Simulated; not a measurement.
```xyz
12

O     1.9569    0.2649   -0.9027
Si    0.4238    0.1191   -0.2892
Si    0.6122   -0.9830    1.7698
C    -1.0666   -0.1141   -1.3661
C    -1.4198    1.1113   -0.9083
O    -0.4309    1.6519   -0.1190
H     2.0442    0.6662   -1.7776
H     1.0288   -2.3998    1.5510
H    -0.7152   -0.9695    2.4500
H     1.6200   -0.3074    2.6372
H    -1.6433   -0.8030   -1.9786
H    -2.3330    1.7082   -1.0324
```

Method: RKS B3LYP/def2-SVP.

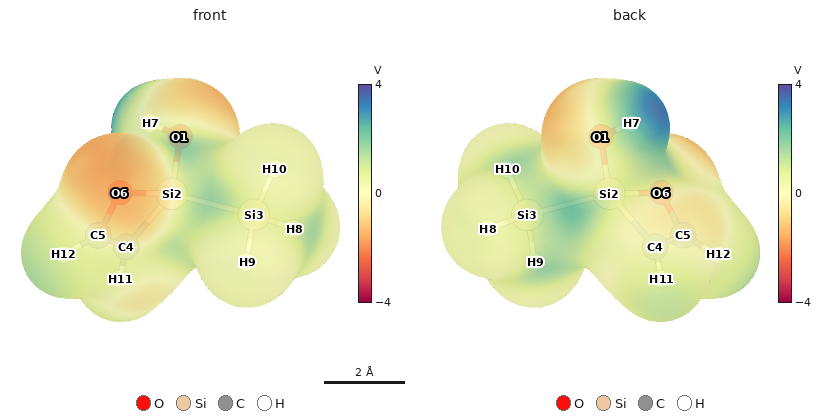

C₂H₆O₂Si₂ (SMILES O[Si]1([SiH3])C=CO1). The molecular electrostatic potential painted on the density surface at 0.004 e/bohr³, seen from the front and from behind; the colour scale runs from red (negative) to blue (positive).

**Where is the surface potential most negative and most positive?**

The most negative region (about −1.7 V) lies over O6, the most positive (about +3.3 V) over H7. O6 is a likely acceptor of a hydrogen bond.

The B3LYP/def2-SVP relaxation behind this (12 atoms in its input) took 22 s on 2 threads of AMD EPYC 9R14 (Zen 4), with a peak memory of 0.31 GiB. The host was shared, and the program was a development build.
